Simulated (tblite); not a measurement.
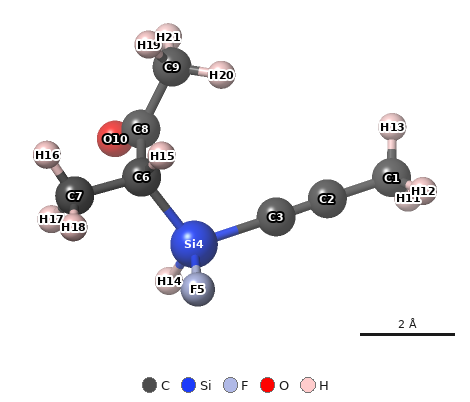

The starting structure (ball-and-stick view, seen at a tilt; atoms are numbered from 1 in the order of the input).

**Geometry relaxation of C$_{7}$H$_{11}$FOSi (part 1 of 2)**

System: C$_{7}$H$_{11}$FOSi.
Method: GFN2-xTB geometry optimisation, gas phase (tblite 0.8.0).

It belongs to a series of runs on one base structure; here: H on C replaced by COCH3.

### The input
```
{"job": {"kind": "relax", "xc": "GFN2-xTB", "basis": "xTB"}, "charge": 0, "multiplicity": 1}
C      3.676100    -1.516200     1.128300
C      2.546300    -0.563200     1.074500
C      1.646900     0.208500     1.056300
Si     0.202800     1.430900     0.992000
F      0.780600     2.832300     0.496200
C     -1.104200     0.885900    -0.245900
C     -2.291700     1.838600    -0.377200
C     -1.602600    -0.502700     0.082600
C     -1.221700    -1.619300    -0.868800
O     -2.311200    -0.732600     1.071800
H      3.909900    -1.778200     2.160800
H      4.557000    -1.086000     0.668400
H      3.413000    -2.433200     0.604200
H     -0.370200     1.624100     2.350000
H     -0.613500     0.851700    -1.222500
H     -3.011800     1.458400    -1.099200
H     -2.828700     1.951200     0.578900
H     -1.974200     2.827300    -0.696300
H     -1.633600    -1.400600    -1.856000
H     -0.133700    -1.703100    -0.912200
H     -1.644400    -2.557000    -0.509800
```

The first line tells a small driver script what to run in tblite; the rest is the geometry in Å.

Launched with:
```bash
OMP_NUM_THREADS=1 python <driver script> task.json out
```

### What the program printed
```
step      E/eV     max force
  0    -846.58743    3.324
  1    -846.44921    6.868
  2    -846.72865    0.625
  3    -846.73647    0.571
  4    -846.74499    0.363
  5    -846.75330    0.262
  6    -846.76007    0.314
  7    -846.76515    0.232
  8    -846.76866    0.161
  9    -846.77099    0.118
 10    -846.77293    0.107
 11    -846.77485    0.104
 12    -846.77677    0.102
 13    -846.77831    0.094
 14    -846.77933    0.076
 15    -846.78007    0.070
 16    -846.78082    0.063
 17    -846.78165    0.085
 18    -846.78245    0.072
 19    -846.78314    0.062
 20    -846.78379    0.055
 21    -846.78449    0.069
 22    -846.78528    0.085
 23    -846.78606    0.079
 24    -846.78672    0.053
 25    -846.78727    0.054
 26    -846.78774    0.049
 27    -846.78818    0.059
 28    -846.78858    0.057
 29    -846.78893    0.050
 30    -846.78926    0.048
 31    -846.78961    0.048
 32    -846.79004    0.057
 33    -846.79066    0.062
 34    -846.79154    0.071
 35    -846.79255    0.082
 36    -846.79339    0.065
 37    -846.79396    0.043
 38    -846.79445    0.057
 39    -846.79508    0.075
 40    -846.79585    0.070
 41    -846.79661    0.061
 42    -846.79730    0.065
 43    -846.79806    0.060
 44    -846.79902    0.083
 45    -846.80021    0.098
 46    -846.80134    0.077
 47    -846.80204    0.055
 48    -846.80240    0.042
 49    -846.80263    0.071
 50    -846.80301    0.050
 51    -846.80343    0.039
 52    -846.80423    0.093
 53    -846.80457    0.094
 54    -846.80546    0.072
 55    -846.80608    0.048
 56    -846.80658    0.039
 57    -846.80686    0.060
 58    -846.80713    0.036
 59    -846.80740    0.076
 60    -846.80762    0.035
 61    -846.80779    0.027
 62    -846.80794    0.042
 63    -846.80818    0.045
 64    -846.80846    0.036
 65    -846.80869    0.033
 66    -846.80888    0.036
 67    -846.80911    0.039
 68    -846.80944    0.041
 69    -846.80982    0.043
 70    -846.81015    0.035
 71    -846.81038    0.029
 72    -846.81058    0.036
 73    -846.81083    0.039
 74    -846.81111    0.033
 75    -846.81139    0.037
 76    -846.81169    0.037
 77    -846.81207    0.051
 78    -846.81249    0.059
 79    -846.81282    0.036
 80    -846.81304    0.031
 81    -846.81315    0.049
 82    -846.81324    0.032
 83    -846.81334    0.031
 84    -846.81344    0.021
 85    -846.81348    0.018
 86    -846.81353    0.017
 87    -846.81357    0.016
 88    -846.81361    0.023
 89    -846.81366    0.021
 90    -846.81370    0.015
 91    -846.81373    0.016
 92    -846.81377    0.018
 93    -846.81382    0.023
 94    -846.81388    0.022
 95    -846.81394    0.016
 96    -846.81398    0.015
 97    -846.81403    0.017
 98    -846.81408    0.016
 99    -846.81412    0.013
100    -846.81415    0.012
101    -846.81418    0.011
102    -846.81420    0.012
103    -846.81422    0.010
```

### Trajectory as extended XYZ (Å, eV, eV/Å), 11 of the 104 frames kept, from step=0 to step=103
```
21
Properties=species:S:1:pos:R:3:forces:R:3 step=0 energy=-846.58743
C     3.6761   -1.5162    1.1283   -0.8230   0.4120   0.0840
C     2.5463   -0.5632    1.0745    2.5460  -2.1310   0.1510
C     1.6469    0.2085    1.0563   -2.4910   2.0920  -0.2270
Si    0.2028    1.4309    0.9920    0.5630  -1.0920   1.4790
F     0.7806    2.8323    0.4962    0.1760   0.5280  -0.2130
C    -1.1042    0.8859   -0.2459   -0.3180  -0.5660  -0.6830
C    -2.2917    1.8386   -0.3772   -0.4010   0.2010   0.6180
C    -1.6026   -0.5027    0.0826   -1.1600  -0.4380   1.5810
C    -1.2217   -1.6193   -0.8688   -0.0560   0.2170   0.2470
O    -2.3112   -0.7326    1.0718    1.2640   0.5570  -1.6800
H     3.9099   -1.7782    2.1608   -0.0990   0.1430  -0.0080
H     4.5570   -1.0860    0.6684    0.0740   0.1480  -0.0910
H     3.4130   -2.4332    0.6042   -0.0700   0.0290  -0.0730
H    -0.3702    1.6241    2.3500    0.2630   0.0290  -0.5310
H    -0.6135    0.8517   -1.2225    0.0130  -0.1160  -0.1690
H    -3.0118    1.4584   -1.0992    0.0410  -0.0310  -0.0820
H    -2.8287    1.9512    0.5789    0.2720  -0.1170  -0.3010
H    -1.9742    2.8273   -0.6963    0.1000   0.0160  -0.0210
H    -1.6336   -1.4006   -1.8560    0.2080  -0.0130   0.0670
H    -0.1337   -1.7031   -0.9122   -0.1580   0.0760  -0.1280
H    -1.6444   -2.5570   -0.5098    0.0540   0.0550  -0.0210
21
Properties=species:S:1:pos:R:3:forces:R:3 step=10 energy=-846.77293
C     3.6522   -1.5028    1.1279   -0.0620   0.0570  -0.0060
C     2.5495   -0.5703    1.0838   -0.0400   0.0020  -0.0380
C     1.6263    0.2046    1.0281   -0.0940  -0.0170  -0.0010
Si    0.1984    1.3729    1.0253    0.0860   0.0520   0.0360
F     0.7648    2.8015    0.5111   -0.0020   0.0340  -0.0210
C    -1.1016    0.8583   -0.2836   -0.0030  -0.0320  -0.0190
C    -2.2796    1.8350   -0.3639   -0.0010   0.0180  -0.0100
C    -1.6129   -0.5022    0.0892   -0.0690  -0.0410   0.0110
C    -1.2253   -1.6147   -0.8542    0.0140  -0.0050   0.0060
O    -2.2923   -0.6876    1.0724    0.0580  -0.0260  -0.0590
H     3.8792   -1.7463    2.1665    0.0140  -0.0170  -0.0520
H     4.5324   -1.0587    0.6621   -0.0220  -0.0250   0.0250
H     3.3849   -2.4152    0.5926    0.0350   0.0250   0.0420
H    -0.3473    1.6458    2.3425   -0.0180  -0.0310  -0.0150
H    -0.6211    0.8145   -1.2648    0.0120  -0.0200  -0.0240
H    -3.0016    1.4722   -1.0952   -0.0180   0.0300  -0.0250
H    -2.7908    1.9203    0.5915    0.0520  -0.0350   0.0330
H    -1.9455    2.8207   -0.6756    0.0490   0.0370   0.0370
H    -1.6054   -1.3936   -1.8517   -0.0210  -0.0240   0.0560
H    -0.1399   -1.6757   -0.9198   -0.0120  -0.0010   0.0510
H    -1.6331   -2.5619   -0.5079    0.0410   0.0170  -0.0270
21
Properties=species:S:1:pos:R:3:forces:R:3 step=21 energy=-846.78449
C     3.6311   -1.4939    1.1212   -0.0110   0.0100   0.0040
C     2.5177   -0.5773    1.0692    0.0100  -0.0230  -0.0220
C     1.5849    0.1850    1.0174    0.0260   0.0350  -0.0060
Si    0.1921    1.3855    1.0101   -0.0270  -0.0340  -0.0140
F     0.7541    2.8181    0.5002   -0.0130  -0.0370   0.0020
C    -1.0994    0.8443   -0.2992    0.0220   0.0560   0.0020
C    -2.2585    1.8441   -0.3562   -0.0020   0.0040   0.0040
C    -1.6117   -0.5130    0.0878   -0.0140   0.0600  -0.0320
C    -1.2136   -1.6281   -0.8458    0.0110   0.0130   0.0170
O    -2.2864   -0.6910    1.0742   -0.0070  -0.0330   0.0030
H     3.8589   -1.7274    2.1618    0.0080  -0.0220  -0.0440
H     4.5071   -1.0372    0.6591   -0.0270  -0.0280   0.0130
H     3.3843   -2.4148    0.5908    0.0240   0.0310   0.0330
H    -0.3665    1.6360    2.3243   -0.0170   0.0220   0.0110
H    -0.6190    0.7904   -1.2802   -0.0280   0.0060  -0.0150
H    -2.9919    1.5317   -1.0990    0.0000  -0.0030  -0.0150
H    -2.7566    1.8941    0.6090   -0.0150   0.0090  -0.0080
H    -1.9033    2.8364   -0.6252    0.0250  -0.0060   0.0380
H    -1.5976   -1.4162   -1.8424    0.0000  -0.0210   0.0100
H    -0.1281   -1.6700   -0.9016    0.0270  -0.0240   0.0020
H    -1.6065   -2.5797   -0.4994    0.0110  -0.0140   0.0160
21
Properties=species:S:1:pos:R:3:forces:R:3 step=31 energy=-846.78961
C     3.6220   -1.4978    1.1136    0.0070   0.0090   0.0090
C     2.5049   -0.5867    1.0576    0.0000   0.0040  -0.0060
C     1.5869    0.1939    1.0080   -0.0060  -0.0190   0.0170
Si    0.1804    1.3782    1.0061   -0.0050  -0.0140  -0.0230
F     0.7383    2.8094    0.4891   -0.0010  -0.0040   0.0070
C    -1.1086    0.8436   -0.3096   -0.0100   0.0450   0.0010
C    -2.2535    1.8608   -0.3461   -0.0090   0.0040  -0.0070
C    -1.6125   -0.5153    0.0774   -0.0020   0.0480   0.0010
C    -1.1917   -1.6412   -0.8339   -0.0030   0.0160   0.0200
O    -2.2922   -0.6957    1.0606   -0.0290  -0.0040   0.0050
H     3.8521   -1.7280    2.1533    0.0020  -0.0110   0.0090
H     4.4941   -1.0336    0.6543    0.0110  -0.0220  -0.0150
H     3.3899   -2.4248    0.5895   -0.0140   0.0280  -0.0070
H    -0.3979    1.6438    2.3118    0.0260  -0.0140  -0.0310
H    -0.6411    0.7988   -1.2973    0.0120  -0.0090   0.0200
H    -2.9768    1.5907   -1.1154    0.0020   0.0030   0.0040
H    -2.7689    1.8864    0.6113   -0.0040  -0.0170  -0.0180
H    -1.8724    2.8557   -0.5682   -0.0120  -0.0130   0.0160
H    -1.5808   -1.4563   -1.8336    0.0140  -0.0220  -0.0050
H    -0.1055   -1.6773   -0.8885    0.0060   0.0140   0.0040
H    -1.5755   -2.5878   -0.4639    0.0130  -0.0220  -0.0020
21
Properties=species:S:1:pos:R:3:forces:R:3 step=41 energy=-846.79661
C     3.6242   -1.5058    1.1016   -0.0050   0.0020   0.0120
C     2.5191   -0.5793    1.0547   -0.0400  -0.0250  -0.0160
C     1.5779    0.1737    1.0076    0.0150   0.0120  -0.0280
Si    0.1718    1.3597    0.9819    0.0130   0.0090   0.0260
F     0.7333    2.7922    0.4730    0.0150  -0.0040  -0.0100
C    -1.1329    0.8532   -0.3309   -0.0070   0.0480   0.0300
C    -2.2665    1.8856   -0.3407    0.0030  -0.0010  -0.0080
C    -1.6388   -0.5032    0.0586   -0.0040   0.0360  -0.0070
C    -1.1506   -1.6458   -0.7974    0.0110  -0.0070   0.0170
O    -2.3611   -0.6722    1.0136   -0.0340  -0.0130  -0.0180
H     3.8572   -1.7490    2.1372   -0.0070  -0.0040   0.0270
H     4.5064   -1.0644    0.6393   -0.0180   0.0090  -0.0250
H     3.3623   -2.4230    0.5745    0.0160   0.0040  -0.0110
H    -0.4021    1.6291    2.2874    0.0040  -0.0160   0.0000
H    -0.6634    0.8097   -1.3183   -0.0400   0.0050   0.0280
H    -2.9598    1.6798   -1.1569    0.0280   0.0130   0.0170
H    -2.8237    1.8450    0.5937    0.0370  -0.0400  -0.0270
H    -1.8730    2.8934   -0.4656   -0.0160  -0.0460  -0.0280
H    -1.5320   -1.5344   -1.8107    0.0060   0.0280   0.0020
H    -0.0638   -1.6348   -0.8355    0.0310   0.0260  -0.0020
H    -1.4934   -2.5925   -0.3907   -0.0100  -0.0380   0.0230
21
Properties=species:S:1:pos:R:3:forces:R:3 step=52 energy=-846.80423
C     3.6121   -1.5232    1.0851    0.0070  -0.0020  -0.0020
C     2.5021   -0.6038    1.0358   -0.0060  -0.0130  -0.0330
C     1.5747    0.1645    0.9722   -0.0190  -0.0180   0.0000
Si    0.1709    1.3514    0.9632    0.0020   0.0050   0.0180
F     0.7488    2.7763    0.4531   -0.0130  -0.0010   0.0060
C    -1.1539    0.8645   -0.3361    0.0020  -0.0060   0.0160
C    -2.2780    1.9013   -0.3359   -0.0160   0.0180  -0.0010
C    -1.6739   -0.4889    0.0452    0.0130  -0.0290   0.0000
C    -1.0929   -1.6378   -0.7430   -0.0040  -0.0160  -0.0020
O    -2.4789   -0.6547    0.9331    0.0520   0.0320  -0.0700
H     3.8485   -1.7607    2.1216   -0.0040  -0.0060   0.0070
H     4.4867   -1.0726    0.6176    0.0090   0.0040  -0.0070
H     3.3610   -2.4431    0.5577   -0.0020  -0.0030   0.0040
H    -0.3938    1.6026    2.2758    0.0060   0.0170   0.0140
H    -0.6872    0.8227   -1.3245   -0.0150  -0.0260   0.0240
H    -2.9321    1.7512   -1.1942   -0.0090  -0.0080   0.0100
H    -2.8719    1.7908    0.5687   -0.0020   0.0340  -0.0080
H    -1.8816    2.9130   -0.3810   -0.0130   0.0080  -0.0050
H    -1.4681   -1.5861   -1.7648    0.0270  -0.0060   0.0150
H    -0.0071   -1.5648   -0.7695   -0.0300   0.0140   0.0140
H    -1.3942   -2.5857   -0.3041    0.0170   0.0020   0.0000
```

The GFN2-xTB geometry optimisation behind this (21 atoms in its input) took 1.7 s of wall time on one thread of Arm Neoverse N1, with a peak memory of 0.18 GiB. The host was shared, so the time is rough.
